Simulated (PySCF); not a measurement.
## Geometry relaxation, with input and output: C3H7ClSi2

The run: geometry relaxation of C3H7ClSi2, SMILES ClC1=CC[SiH2][SiH2]1. Method and program: PBE0-D3(BJ)/def2-SVP geometry optimisation, gas phase (PySCF 2.14.0).

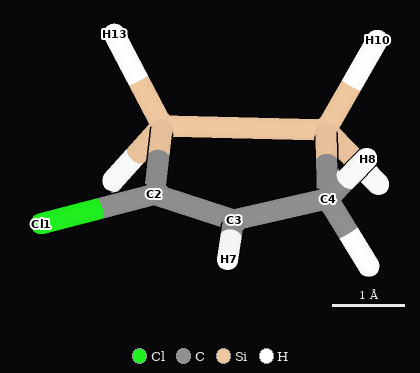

**Figure 1.** The input geometry (stick view, seen at a tilt; atoms are numbered from 1 in the order of the input).

Key numbers:

```csv
quantity,value
outcome,converged
total energy,−1156.761072 hartree
dipole moment,1.88 D
point group,Cs
hardware,"1 CPU thread, shared host"
wall time,30 s
peak memory,0.52 GiB
```

Input:
```
{"job": {"xc": "PBE0", "basis": "def2-SVP", "d3": "d3bj", "grid": 1, "shake": 0.01, "kind": "geom"}, "charge": 0, "multiplicity": 1}
Cl     2.719260    -1.412210    -0.955580
C      1.211780    -0.642950    -0.441760
C      0.040110    -1.272470    -0.612820
C     -1.216360    -0.681890    -0.183440
Si    -1.022700     1.046590     0.598180
Si     1.272210     1.085190     0.357460
H      0.029010    -2.255510    -1.059840
H     -1.890980    -0.639590    -1.057150
H     -1.729720    -1.373940     0.533440
H     -1.817610     2.027170    -0.135920
H     -1.582810     1.035710     1.976730
H      2.135230     1.029020     1.557480
H      1.858390     2.037990    -0.587100
```

The first line tells a small driver script what to run in PySCF; the rest is the geometry in Å.

Run as:
```bash
OMP_NUM_THREADS=1 python <driver script> task.json out
```

The program's output:
```
step   0  E = -1156.75650522  max force = 0.032503
step   1  E = -1156.76094470  max force = 0.005044
step   2  E = -1156.76105034  max force = 0.001963
step   3  E = -1156.76106144  max force = 0.001179
step   4  E = -1156.76107199  max force = 0.000208
optimisation converged
```

Trajectory as extended XYZ (Å, eV, eV/Å), 5 frames, from step=0 to step=4:
```
13
Properties=species:S:1:pos:R:3:forces:R:3 step=0 energy=-31476.94780
Cl    2.7193   -1.4122   -0.9556   -0.4463   0.2770   0.1561
C     1.2118   -0.6430   -0.4418    0.7221   0.0063  -0.0993
C     0.0401   -1.2725   -0.6128    1.3198   0.0744   0.0745
C    -1.2164   -0.6819   -0.1834   -1.6714  -0.1426   0.4102
Si   -1.0227    1.0466    0.5982   -0.2065  -0.3743   0.3639
Si    1.2722    1.0852    0.3575    0.1793  -0.7618  -0.1262
H     0.0290   -2.2555   -1.0598   -0.0008  -0.5672  -0.2944
H    -1.8910   -0.6396   -1.0572   -0.1761   0.1025   0.0680
H    -1.7297   -1.3739    0.5334    0.1584   0.3462  -0.2816
H    -1.8176    2.0272   -0.1359   -0.1988   0.5172  -0.4287
H    -1.5828    1.0357    1.9767    0.1238   0.0040   0.2015
H     2.1352    1.0290    1.5575    0.0513   0.0708   0.2938
H     1.8584    2.0380   -0.5871    0.1452   0.4477  -0.3376
13
Properties=species:S:1:pos:R:3:forces:R:3 step=1 energy=-31477.06860
Cl    2.5671   -0.8482   -0.2237    0.1267  -0.0796  -0.0214
C     1.1034   -0.1282    0.3709   -0.0237   0.0821   0.0184
C    -0.0720   -0.7691    0.2476   -0.1968   0.0300   0.0183
C    -1.3876   -0.1954    0.7154    0.2594  -0.0723  -0.0585
Si   -1.1451    1.5415    1.4825    0.0238   0.0991  -0.0026
Si    1.1696    1.5811    1.1707   -0.0469   0.0169  -0.0451
H    -0.0906   -1.7638   -0.2203    0.0126   0.0533   0.0071
H    -2.0953   -0.1518   -0.1296   -0.0264   0.0048  -0.0126
H    -1.8435   -0.8786    1.4494   -0.0735  -0.0359   0.0556
H    -1.8916    2.5922    0.7220   -0.0068  -0.0365   0.0363
H    -1.5657    1.5793    2.9156   -0.0444  -0.0012  -0.0072
H     2.0048    1.5876    2.4087    0.0168  -0.0297  -0.0082
H     1.7145    2.6019    0.2227   -0.0209  -0.0310   0.0198
13
Properties=species:S:1:pos:R:3:forces:R:3 step=2 energy=-31477.07147
Cl    2.5782   -0.8555   -0.2110   -0.0131  -0.0158   0.0020
C     1.1064   -0.1267    0.3680   -0.0049   0.0409   0.0217
C    -0.0717   -0.7642    0.2455   -0.0467  -0.0159  -0.0063
C    -1.3832   -0.1946    0.7167    0.1009  -0.0377  -0.0203
Si   -1.1465    1.5443    1.4847    0.0263   0.0324   0.0133
Si    1.1678    1.5821    1.1665   -0.0112  -0.0057  -0.0021
H    -0.0905   -1.7559   -0.2250    0.0066  -0.0053  -0.0021
H    -2.0928   -0.1495   -0.1277   -0.0167   0.0024   0.0049
H    -1.8436   -0.8788    1.4515   -0.0088   0.0105  -0.0079
H    -1.9003    2.5891    0.7275   -0.0126  -0.0052   0.0078
H    -1.5759    1.5769    2.9157   -0.0198   0.0032  -0.0068
H     2.0091    1.5807    2.4007    0.0090  -0.0083  -0.0030
H     1.7111    2.6006    0.2188   -0.0092   0.0045  -0.0011
13
Properties=species:S:1:pos:R:3:forces:R:3 step=3 energy=-31477.07178
Cl    2.5743   -0.8648   -0.2054    0.0122   0.0289   0.0074
C     1.1059   -0.1232    0.3692    0.0235  -0.0606  -0.0266
C    -0.0696   -0.7648    0.2432   -0.0190   0.0522   0.0285
C    -1.3772   -0.1945    0.7157   -0.0223  -0.0164  -0.0105
Si   -1.1463    1.5463    1.4866    0.0096  -0.0199   0.0047
Si    1.1669    1.5855    1.1663    0.0118  -0.0147   0.0125
H    -0.0856   -1.7562   -0.2278    0.0041  -0.0058   0.0040
H    -2.0891   -0.1478   -0.1272   -0.0099   0.0036   0.0097
H    -1.8404   -0.8780    1.4500    0.0032   0.0125  -0.0113
H    -1.9064    2.5867    0.7310   -0.0067   0.0060  -0.0052
H    -1.5840    1.5750    2.9152   -0.0042   0.0021  -0.0030
H     2.0135    1.5794    2.3971    0.0014   0.0026  -0.0035
H     1.7061    2.6050    0.2182   -0.0036   0.0096  -0.0065
13
Properties=species:S:1:pos:R:3:forces:R:3 step=4 energy=-31477.07206
Cl    2.5793   -0.8591   -0.2045   -0.0107   0.0065   0.0047
C     1.1072   -0.1249    0.3690    0.0026  -0.0062  -0.0045
C    -0.0697   -0.7644    0.2441    0.0090   0.0009  -0.0027
C    -1.3780   -0.1946    0.7150   -0.0080   0.0028  -0.0064
Si   -1.1464    1.5453    1.4866    0.0057  -0.0064   0.0019
Si    1.1670    1.5839    1.1664    0.0073  -0.0036   0.0078
H    -0.0857   -1.7565   -0.2257    0.0015  -0.0037   0.0016
H    -2.0906   -0.1473   -0.1273    0.0003   0.0014   0.0033
H    -1.8416   -0.8774    1.4488   -0.0005  -0.0015   0.0009
H    -1.9068    2.5860    0.7308   -0.0009   0.0023  -0.0017
H    -1.5856    1.5741    2.9147   -0.0035   0.0011  -0.0006
H     2.0148    1.5784    2.3963    0.0010   0.0030  -0.0024
H     1.7041    2.6049    0.2180   -0.0039   0.0034  -0.0019
```

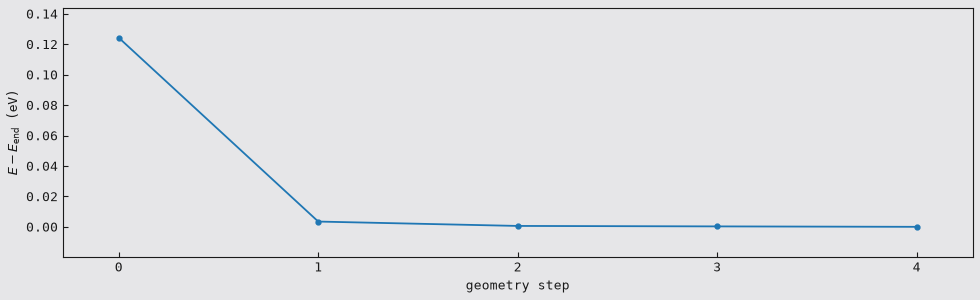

**Figure 2.** Progress of the relaxation, step by step (steps are counted from 0).

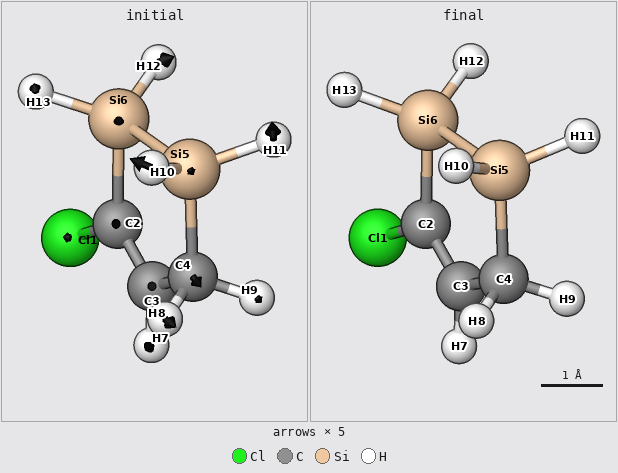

**Figure 3.** Before (left) and after (right) the relaxation, at one scale (ball-and-stick view, seen at a tilt). The black arrows give the displacements, magnified 5 times. The atom that moves furthest after the best rigid fit is H10 (0.081 Å). By element the largest moves are H 0.081 Å, C 0.050 Å, Si 0.031 Å, Cl 0.028 Å. Distances before and after: C3–C4 1.453 → 1.503 Å, Si5–H10 1.460 → 1.494 Å, Si5–Si6 2.308 → 2.336 Å, Cl1–C2 1.769 → 1.742 Å. Among the angles that change: Si6–Si5–H10 118.5° → 115.0°, H10–Si5–H11 105.4° → 108.7°, Si6–Si5–H11 118.1° → 114.9°. The energy falls by 0.124 eV in 4 geometry steps. The largest force component goes from 1.7 to 0.011 eV/Å. (Atoms are counted from 1 in the order of the input.)

Hardware: one thread of Intel Xeon 6975P-C. The machine was shared with other jobs.
